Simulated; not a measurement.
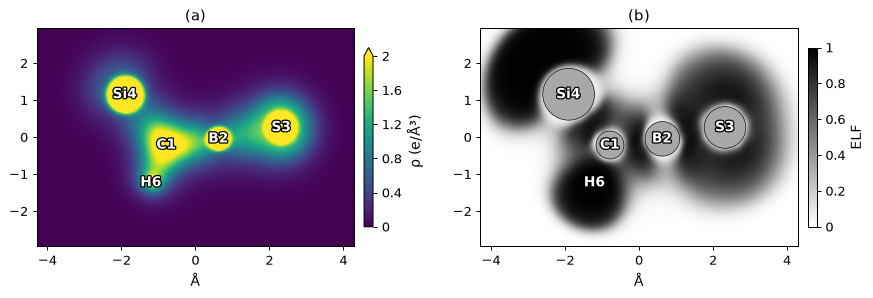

Figure 1: CH$_{2}$BSSi (charge +1). (a) electron density; (b) ELF on the plane of atoms B2, C1 and Si4. Grey discs cover the atomic cores in the ELF map.

Geometry: B3LYP/6-31G*.

Theory: isolated molecule in a Gaussian basis; Kohn-Sham density functional theory, functional PBE0.

```xyz
6

C     1.1572   -0.2770   -0.2633
B    -0.1341    0.1224    0.1928
S    -1.6365    0.7600    0.7520
Si    2.6439    0.1930    0.5711
H    -1.9576   -0.3201    1.5080
H     1.2270   -0.8757   -1.1816
```

Q: Describe what can be read from this map.

A: The plane passes through C, B, S, Si and H nuclei.
C–B (1.43 Å): ρ at the midpoint is about 1.7 e/Å³; the ELF peaks at about 0.95 between the atoms (a covalent bond).
B–S (1.73 Å): the density is about 1.4 e/Å³ at the midpoint; the ELF peaks at about 0.90 between the atoms (a covalent bond).
C–Si (1.77 Å): ρ is about 1.1 e/Å³ halfway; the ELF peaks at about 0.90 between the atoms; localised, covalent bonding.
C–H (1.10 Å): ρ is about 1.9 e/Å³ halfway; the ELF climbs to about 1 towards the hydrogen, as it does in any bond to H; a covalent bond by its length.
The ELF also peaks beside S3 and Si4, away from the bonds: lone-pair regions.

Run time: the run behind this (6 atoms in its input) needed 6.6 s of wall time on one thread of Arm Neoverse V2. The command was `dft run input.yaml --threads 1 --pin off --max-ram 2610MiB --events-out events.jsonl --progress --plain --runs-dir runs`. The host was shared, and the program was a development build.
